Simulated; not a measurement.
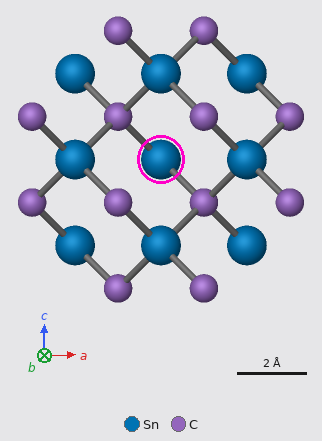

Perfect SnC. The picture is a ball-and-stick view of the atoms within 5.4 Å of one point, in a slice 5.0 Å thick across the line of sight, seen along the b axis.

All numbers below come from an electronic-structure code, DFT, PBEsol, PAW, plane waves. Settings: plane-wave cutoff 420 eV; k-point mesh 1 × 1 × 1; mesh shifted by (0.25, 0.25, 0.25); no spin polarisation. Fermi-Dirac smearing of 0.01 eV. A uniform background neutralises the charged cell. The axes drawn are those of the host's conventional cell.

An extra fluorine atom is put between the host's atoms (an interstitial) at the ringed place, in charge state −1. The supercell has 64 sites, and the atoms are relaxed at the host's cell.

**How do the neighbours respond?**

The F atom starts at a place that has, in the undisturbed host, about 4 C at 2.18 Å, 6 Sn at 2.51 to 2.52 Å around it and ends with 4 C at 2.33 to 2.34 Å, 6 Sn at 2.47 to 2.51 Å. Of the host's atoms, a carbon atom moves furthest from its site, by 0.16 Å. The F atom itself moves about 0.07 Å from where it was put, the exact value depending on how a shift of the host is counted.

The relaxed defect, seen from the same direction:

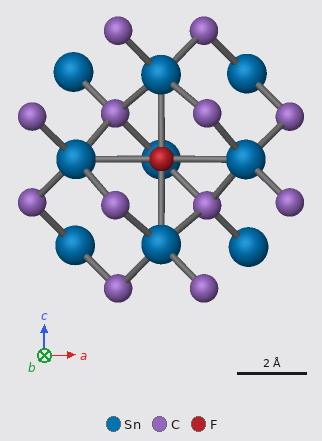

Limits of the set-up: the cell is charged, on a uniform background, and energies carry no finite-size correction.

Time and hardware: the PBEsol relaxation behind this (65 atoms in its input) needed 7.2 s of wall time on one NVIDIA GB300 GPU, with 8 threads of Arm Neoverse V2. Command: `dft run in.yaml --threads 8 --pin off --max-ram 118750MiB --runs-dir r --events-out ev --progress --plain --backend cuda --devices 0,`. The machine was shared, so the time is rough. The program was a development build.
